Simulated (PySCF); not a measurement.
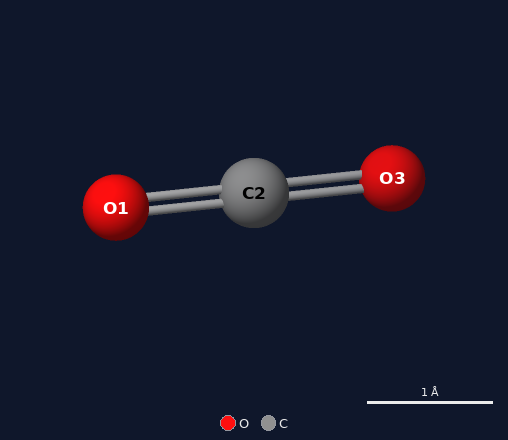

Atoms carry their numbers in the input. Computed geometry: PBE0-D3(BJ)/def2-SVP optimisation. No frequency run is at hand to confirm it as a minimum.

Which atoms are bonded, and how long are the bonds?

| bond | length (Å) | order |
| --- | --- | --- |
| O1–C2 | 1.159 | double |
| C2–O3 | 1.159 | double |

Run time: the PBE0-D3(BJ)/def2-SVP geometry optimisation behind this (3 atoms in its input) took 3.3 s of wall time on one thread (processor not recorded).
